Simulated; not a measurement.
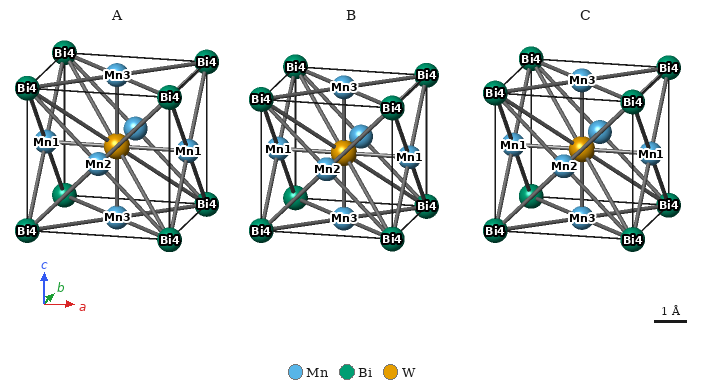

3 geometries from one relaxation of a crystal of Mn₃BiW (built on the cubic perovskite type) (coarse preliminary run), in shuffled order. Style: ball-and-stick. Shown: the cell of the calculation, slightly off an axis.

Case: cubic perovskite type (Pm-3m, No. 221).

Theory: DFT PBE, scalar-relativistic, plane waves, PAW. Set-up: plane-wave cutoff 420 eV; k-point mesh 4 × 4 × 4; occupations gaussian; smearing width 0.1 eV; collinear spin; cell and atoms relaxed; force threshold 0.04 eV/Å; at most 70 steps.

Order the frames from highest to lowest energy.

B, C, A. They are steps 0, 1, 5, at +329 meV per atom, +47.8 meV per atom relative to the last. The atoms keep their places relative to the cell (all moves are under 0.005 Å). Cell: a = b = c 4.334 → 4.704 Å (+8.6 %). Volume +27.9 %. Some distances before and after: Bi–W 3.753 → 4.074 Å, Bi–Mn 3.064 → 3.327 Å, Mn–W 2.167 → 2.352 Å. The space group stays Pm-3m (No. 221). The energy falls by 329 meV per atom in 4 accepted moves (5 points after the start). All forces vanish by symmetry, so only the cell relaxes. Pressure: 30.23 GPa at the start and 0.23 GPa at the end. At 1 point the geometry stayed and the basis and grid were re-selected for the new cell (energy shift of 4.7 meV per atom at most each time). The run took 17 s on 1 thread of AMD EPYC 9R45 96-Core Processor (Zen 5), with other jobs on the host, peak memory 0.53 GiB.
